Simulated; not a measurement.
# Geometry relaxation of BSiH3Cl3

- system: BSiH3Cl3, multiplicity 2
- method: UKS PBE-D4/def2-SVP

The input holds or restrains some coordinates. It belongs to a series of runs on one base structure; here: pulled along the bonds that form and break, towards end B. Figures and captions count atoms from 1; the log counts them from 0 in places.

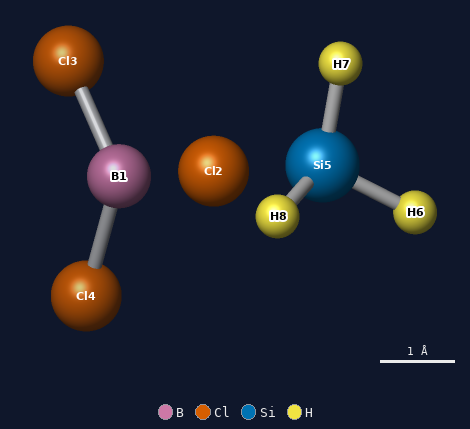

*The starting structure (ball-and-stick view, seen at a tilt; atoms are numbered from 1 in the order of the input).*

Bond lengths as drawn: B–Cl 1.86 Å and H–Si 1.46 Å.

**Key numbers**

- outcome: converged under the restraints of the input
- total energy: −46136.2861 eV
- mean-field energy: −46136.0827 eV
- ⟨S²⟩: 0.753
- largest force (length of the vector) at the end, held atoms and coordinates included: 0.442 eV/Å
- hardware: 4 threads of Arm Neoverse V2, 24 GiB of memory available, shared host
- wall time: 17 s (CPU time 65 s)
- peak memory: 0.17 GiB

**Input**
```yaml
crystal:
  periodic: [false, false, false]
  atoms:
    - { symbol: B, position_ang: [0.0, 0.0, 0.0] }
    - { symbol: Cl, position_ang: [0.0, 0.0, 2.11] }
    - { symbol: Cl, position_ang: [1.6108, 0.0, -0.93] }
    - { symbol: Cl, position_ang: [-1.6108, 0.0, -0.93] }
    - { symbol: Si, position_ang: [0.0, 0.0, 4.54] }
    - { symbol: H, position_ang: [-0.7436, -1.1581, 5.0274] }
    - { symbol: H, position_ang: [1.3747, -0.0649, 5.0274] }
    - { symbol: H, position_ang: [-0.6311, 1.223, 5.0274] }
magnetization:
  spin_polarized: true
  initial_magnetization: 1
basis:
  gaussian: { orbitals: def2-SVP }
hamiltonian:
  xc: pbe
  dispersion: d4
relax:
  f_tol: 0.15
  max_steps: 25
  restrain:
    - { distance: [1, 4], at: 2.13, k: 30.0 }
    - { distance: [0, 1], at: 3.06, k: 30.0 }
```

Launched with:
```bash
dft run input.yaml --threads 4 --pin off --max-ram 5120MiB --backend cpu --events-out ev --progress --plain --runs-dir out
```

**What the program printed**
```
The last accepted step is kept in [file] (removed where the run ends without a failure and the disk answers)
Engine: dft, aarch64-unknown-linux-gnu
Functional definition: PBE
  parameter kappa = 0.804
  parameter beta = 0.06672455060314922
  exchange = pbe_x(kappa = kappa, mu = beta*pi^2/3)
  correlation = pbe_c(beta = beta)
1109 factors; their error is unknown
mean field evaluation 1: about -46134.6777 eV, gradient 1.0e1 eV
mean field evaluation 2: about -46135.1178 eV, gradient 7.0e0 eV
mean field evaluation 4: about -46135.5622 eV, gradient 1.1e0 eV
mean field evaluation 8: about -46135.5734 eV, gradient 6.2e-2 eV
mean field evaluation 16: about -46135.4999 eV, gradient 3.7e-5 eV
mean field -46135.49994409 eV, -1695.4483511802 hartree, gradient 3.7e-5 eV, S^2 0.755697; 1 other end points of the search recorded, 0 dependent functions left out
the calculation of the forces begins
reference -46135.49998337 eV, -1695.4483526239 hartree; 37, 36 occupied and 64, 65 virtual orbitals, 1109 factors
relax step   1: F+E_penalty+E_count = -46135.71426775 eV  Δ(F+E_penalty+E_count) = +0.000e0 eV  max|allowed force component| = 1.869e0 eV/Å  E_restraint = 14.88750000 eV  max|allowed force component, restraints' pulls added| = 3.641e1 eV/Å  Δτ_max = 0.0000 Å  (48 SCF iters, accepted)
  distance Cl 1 - Si 4 = 2.4300 Å
  distance B 0 - Cl 1 = 2.1100 Å
these checks for a lower state are left out or cut short: starts, cluster_reference, orbital_swaps, neighbouring_geometries, increment
1109 factors; their error is unknown
mean field -46135.73121663 eV, -1695.4568502892 hartree, gradient 1.2e-5 eV, S^2 0.755088; 0 other end points of the search recorded, 0 dependent functions left out
[... from here on the field's lines of each further geometry are left out, up to the last ...]
relax step   2: F+E_penalty+E_count = -46135.94692725 eV  Δ(F+E_penalty+E_count) = -2.327e-1 eV  max|allowed force component| = 1.139e0 eV/Å  E_restraint = 5.31226353 eV  max|allowed force component, restraints' pulls added| = 2.130e1 eV/Å  Δτ_max = 0.1949 Å  (36 SCF iters, accepted)
relax step   3: F+E_penalty+E_count = -46136.02385330 eV  Δ(F+E_penalty+E_count) = -7.693e-2 eV  max|allowed force component| = 1.098e0 eV/Å  E_restraint = 0.71291377 eV  max|allowed force component, restraints' pulls added| = 4.954e0 eV/Å  Δτ_max = 0.1985 Å  (35 SCF iters, accepted)
relax step   4: F+E_penalty+E_count = -46136.17481678 eV  Δ(F+E_penalty+E_count) = -1.510e-1 eV  max|allowed force component| = 7.593e-1 eV/Å  E_restraint = 0.00518182 eV  max|allowed force component, restraints' pulls added| = 5.189e-1 eV/Å  Δτ_max = 0.1970 Å  (31 SCF iters, accepted)
relax step   5: F+E_penalty+E_count = -46136.25244067 eV  Δ(F+E_penalty+E_count) = -7.762e-2 eV  max|allowed force component| = 4.841e-1 eV/Å  E_restraint = 0.00259782 eV  max|allowed force component, restraints' pulls added| = 1.733e-1 eV/Å  Δτ_max = 0.1392 Å  (31 SCF iters, accepted)
relax step   6: F+E_penalty+E_count = -46136.26049584 eV  Δ(F+E_penalty+E_count) = -8.055e-3 eV  max|allowed force component| = 4.883e-1 eV/Å  E_restraint = 0.00258259 eV  max|allowed force component, restraints' pulls added| = 1.795e-1 eV/Å  Δτ_max = 0.2000 Å  (35 SCF iters, accepted)
relax step   7: F+E_penalty+E_count = -46136.28084952 eV  Δ(F+E_penalty+E_count) = -2.035e-2 eV  max|allowed force component| = 4.507e-1 eV/Å  E_restraint = 0.00236408 eV  max|allowed force component, restraints' pulls added| = 1.044e-1 eV/Å  Δτ_max = 0.1998 Å  (35 SCF iters, accepted)
relax step   8: F+E_penalty+E_count = -46136.20572177 eV  Δ(F+E_penalty+E_count) = +7.513e-2 eV  max|allowed force component| = 1.362e0 eV/Å  E_restraint = 0.00230131 eV  max|allowed force component, restraints' pulls added| = 1.394e0 eV/Å  Δτ_max = 0.1948 Å  (34 SCF iters, rejected (line search))
relax step   9: F+E_penalty+E_count = -46136.26225055 eV  Δ(F+E_penalty+E_count) = +1.860e-2 eV  max|allowed force component| = 4.737e-1 eV/Å  E_restraint = 0.00271039 eV  max|allowed force component, restraints' pulls added| = 4.635e-1 eV/Å  Δτ_max = 0.0712 Å  (32 SCF iters, rejected (line search))
the calculation of the forces begins
reference -46136.08268541 eV, -1695.4697665287 hartree; 37, 36 occupied and 64, 65 virtual orbitals, 1109 factors
relax step  10: F+E_penalty+E_count = -46136.28604128 eV  Δ(F+E_penalty+E_count) = -5.192e-3 eV  max|allowed force component| = 4.418e-1 eV/Å  E_restraint = 0.00260714 eV  max|allowed force component, restraints' pulls added| = 6.448e-2 eV/Å  Δτ_max = 0.0344 Å  (31 SCF iters, accepted)
  distance Cl 1 - Si 4 = 2.1169 Å
  distance B 0 - Cl 1 = 3.0611 Å
1109 factors; their error is unknown
mean field evaluation 96: about -46136.1521 eV, gradient 7.1e-1 eV
```

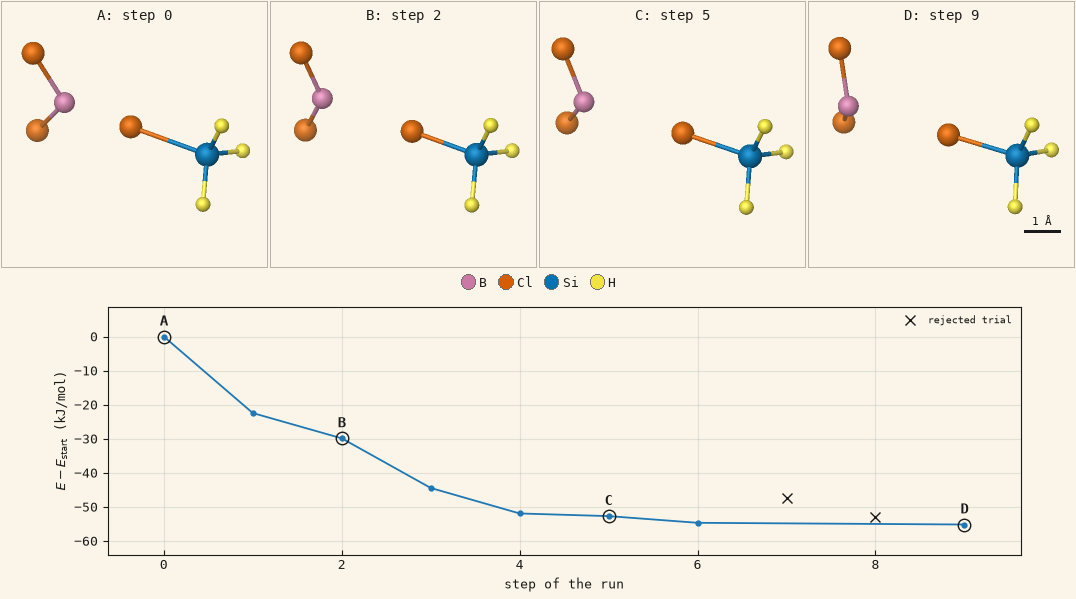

*Frames of the restrained relaxation (ball-and-stick view, seen at a tilt) above the curves, on which the letters mark them (the first geometry is step 0 here and step 1 in the log).*

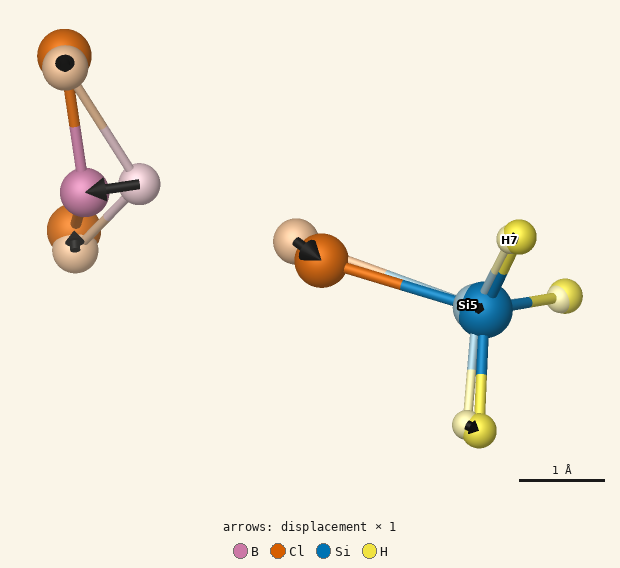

*Start (faint) and end (solid) with the displacements as black arrows, at true length (ball-and-stick view, seen at a tilt). The two geometries are laid on each other by the best rigid fit.*

The largest move after the best rigid fit is that of B1, 0.66 Å. By element the largest moves are B 0.66 Å, Cl 0.44 Å, H 0.16 Å, Si 0.10 Å. Among the contacts that change: Cl2–Si5 2.430 → 2.117 Å, B1–Cl3 1.860 → 1.743 Å, Si5–H6 1.460 → 1.500 Å. Among the angles that change: Cl3–B1–Cl4 120.0° → 123.9°. After 9 geometry steps the energy has fallen by 55.2 kJ/mol. Largest force component: 1.9 eV/Å at the start, 0.44 eV/Å at the end. The line search rejected the trial steps at points 7, 8 (counted from 0) and went back. (Atoms are counted from 1 in the order of the input.)

```
mean field -46136.08264420 eV, -1695.4697650144 hartree, gradient 2.1e-5 eV, S^2 0.752909; 1 other end points of the search recorded, 0 dependent functions left out
the calculation of the forces begins
reference -46136.08268541 eV, -1695.4697665287 hartree; 37, 36 occupied and 64, 65 virtual orbitals, 1109 factors
Total energy: -46136.28608248 eV, -1695.4772412334 hartree
Atom 0 at     0.000018     0.403775    -0.523462 Å, force    -0.000022    -0.023136    -0.096129 eV/Å
Atom 1 at     0.001533     0.141486     2.526339 Å, force    -0.000273    -0.024494     0.441761 eV/Å
Atom 2 at     1.537455    -0.216736    -1.059905 Å, force    -0.035721     0.011337     0.035310 eV/Å
Atom 3 at    -1.538150    -0.215490    -1.059240 Å, force     0.035653     0.011230     0.035279 eV/Å
Atom 4 at     0.000030    -0.006646     4.638008 Å, force    -0.000731     0.035392    -0.414863 eV/Å
Atom 5 at    -0.767428    -1.229030     5.045684 Å, force    -0.002083    -0.006034    -0.011285 eV/Å
Atom 6 at     1.418913    -0.102081     5.113538 Å, force     0.005019    -0.003739    -0.000607 eV/Å
Atom 7 at    -0.652371     1.224721     5.191238 Å, force    -0.001843    -0.000555     0.010532 eV/Å
Dipole moment:    -0.000200    -0.103808     0.300625 e Å
```

**Trajectory as extended XYZ (Å, eV, eV/Å), 10 frames, from step=1 to step=10**
```
8
Properties=species:S:1:pos:R:3:forces:R:3 step=1 energy=-46135.71427
B     0.0000    0.0000    0.0000   -0.0001   0.0000  -1.3960
Cl    0.0000    0.0000    2.1100   -0.0048   0.0007  -1.0870
Cl    1.6108    0.0000   -0.9300   -1.8692   0.0000   1.1168
Cl   -1.6108    0.0000   -0.9300    1.8692   0.0000   1.1166
Si    0.0000    0.0000    4.5400    0.0131  -0.0025  -0.2352
H    -0.7436   -1.1581    5.0274   -0.4416  -0.6830   0.1597
H     1.3747   -0.0649    5.0274    0.8093  -0.0380   0.1657
H    -0.6311    1.2230    5.0274   -0.3757   0.7228   0.1593
8
Properties=species:S:1:pos:R:3:forces:R:3 step=2 energy=-46135.94693
B     0.0000    0.0000   -0.1670   -0.0002   0.0001  -0.7367
Cl   -0.0001    0.0000    2.3049   -0.0020   0.0003   0.9144
Cl    1.6148    0.0000   -0.9378   -1.1392   0.0000   0.2112
Cl   -1.6148    0.0000   -0.9378    1.1391   0.0000   0.2110
Si    0.0001    0.0000    4.5262    0.0029  -0.0008  -0.8379
H    -0.7478   -1.1646    5.0279   -0.2983  -0.4627   0.0781
H     1.3824   -0.0653    5.0280    0.5513  -0.0260   0.0820
H    -0.6347    1.2298    5.0279   -0.2536   0.4892   0.0778
8
Properties=species:S:1:pos:R:3:forces:R:3 step=3 energy=-46136.02385
B     0.0000    0.0000   -0.3549   -0.0005   0.0001   1.0977
Cl   -0.0001    0.0000    2.5034    0.0002   0.0000  -0.7064
Cl    1.6103    0.0000   -0.9607    0.0425   0.0000  -0.7120
Cl   -1.6103    0.0000   -0.9607   -0.0422   0.0000  -0.7121
Si    0.0001    0.0000    4.5507   -0.0005  -0.0001   0.4333
H    -0.7546   -1.1753    5.0314   -0.2246  -0.3493   0.1996
H     1.3951   -0.0659    5.0315    0.4160  -0.0197   0.2002
H    -0.6405    1.2411    5.0314   -0.1908   0.3690   0.1996
8
Properties=species:S:1:pos:R:3:forces:R:3 step=4 energy=-46136.17482
B    -0.0001    0.0000   -0.4829   -0.0003   0.0001   0.7593
Cl    0.0002    0.0000    2.5626    0.0002   0.0000   0.4316
Cl    1.5949    0.0000   -1.1570   -0.1448  -0.0001  -0.4369
Cl   -1.5950    0.0000   -1.1572    0.1449   0.0000  -0.4369
Si    0.0000    0.0000    4.6810    0.0001  -0.0001  -0.6672
H    -0.7671   -1.1946    5.1419   -0.0567  -0.0881   0.1166
H     1.4182   -0.0670    5.1419    0.1049  -0.0049   0.1168
H    -0.6511    1.2616    5.1419   -0.0482   0.0931   0.1166
8
Properties=species:S:1:pos:R:3:forces:R:3 step=5 energy=-46136.25244
B    -0.0003    0.0058   -0.4683    0.0001   0.0006  -0.2125
Cl    0.0008    0.0006    2.5930    0.0001   0.0005   0.4841
Cl    1.5425   -0.0032   -1.2855   -0.1278  -0.0002   0.0615
Cl   -1.5428   -0.0023   -1.2862    0.1276  -0.0002   0.0615
Si    0.0001   -0.0001    4.7099   -0.0003  -0.0005  -0.3471
H    -0.7652   -1.1924    5.2026   -0.0100  -0.0155  -0.0158
H     1.4150   -0.0667    5.2035    0.0187  -0.0008  -0.0156
H    -0.6500    1.2584    5.2033   -0.0083   0.0161  -0.0161
8
Properties=species:S:1:pos:R:3:forces:R:3 step=6 energy=-46136.26050
B    -0.0002    0.2054   -0.4818    0.0002  -0.0244  -0.2731
Cl    0.0012    0.0420    2.5781    0.0006  -0.0077   0.4883
Cl    1.5428   -0.1020   -1.2457   -0.1795   0.0147   0.1043
Cl   -1.5434   -0.1005   -1.2457    0.1792   0.0145   0.1042
Si    0.0002   -0.0062    4.6951   -0.0016   0.0165  -0.3294
H    -0.7651   -1.2046    5.1735   -0.0093  -0.0193  -0.0377
H     1.4142   -0.0787    5.1907    0.0188  -0.0057  -0.0321
H    -0.6497    1.2447    5.2080   -0.0084   0.0115  -0.0244
8
Properties=species:S:1:pos:R:3:forces:R:3 step=7 energy=-46136.28085
B     0.0001    0.4024   -0.5149   -0.0002  -0.0964  -0.1714
Cl    0.0014    0.1332    2.5362   -0.0001  -0.0322   0.4507
Cl    1.5237   -0.2136   -1.0913    0.0715   0.0484   0.0739
Cl   -1.5244   -0.2123   -1.0906   -0.0714   0.0484   0.0740
Si    0.0001   -0.0082    4.6493   -0.0054   0.0459  -0.4383
H    -0.7672   -1.2275    5.0646   -0.0065  -0.0149  -0.0137
H     1.4182   -0.1002    5.1248    0.0198  -0.0070   0.0040
H    -0.6519    1.2263    5.1940   -0.0078   0.0078   0.0207
8
Properties=species:S:1:pos:R:3:forces:R:3 step=8 energy=-46136.20572 accepted=F
B     0.0002    0.5565   -0.5692   -0.0026  -1.3623  -0.5408
Cl    0.0014    0.1726    2.4751   -0.0006  -0.0555   0.5368
Cl    1.5462   -0.2904   -0.9140   -0.8350   0.6770   0.2587
Cl   -1.5468   -0.2893   -0.9130    0.8375   0.6773   0.2585
Si    0.0000   -0.0094    4.5882   -0.0077   0.0573  -0.4499
H    -0.7666   -1.2383    4.9782   -0.0018   0.0002  -0.0410
H     1.4176   -0.1135    5.0639    0.0156  -0.0009  -0.0200
H    -0.6519    1.2118    5.1630   -0.0053   0.0070  -0.0024
8
Properties=species:S:1:pos:R:3:forces:R:3 step=9 energy=-46136.26225 accepted=F
B    -0.0002    0.3673   -0.5350    0.0013   0.0767  -0.0254
Cl    0.0017    0.1094    2.5152    0.0001   0.0091   0.4737
Cl    1.5794   -0.1924   -1.0524   -0.4635  -0.0378  -0.0039
Cl   -1.5802   -0.1912   -1.0523    0.4619  -0.0387  -0.0044
Si    0.0001   -0.0029    4.6288    0.0105  -0.0158  -0.3112
H    -0.7650   -1.2199    5.0578   -0.0097  -0.0115  -0.0319
H     1.4153   -0.0971    5.1200    0.0001   0.0065  -0.0446
H    -0.6511    1.2268    5.1901   -0.0009   0.0115  -0.0523
8
Properties=species:S:1:pos:R:3:forces:R:3 step=10 energy=-46136.28604
B     0.0000    0.4038   -0.5235    0.0000  -0.0231  -0.0961
Cl    0.0015    0.1415    2.5263   -0.0003  -0.0245   0.4418
Cl    1.5375   -0.2167   -1.0599   -0.0357   0.0113   0.0353
Cl   -1.5381   -0.2155   -1.0592    0.0357   0.0112   0.0353
Si    0.0000   -0.0066    4.6380   -0.0007   0.0354  -0.4149
H    -0.7674   -1.2290    5.0457   -0.0021  -0.0060  -0.0113
H     1.4189   -0.1021    5.1135    0.0050  -0.0037  -0.0006
H    -0.6524    1.2247    5.1912   -0.0018  -0.0006   0.0105
```
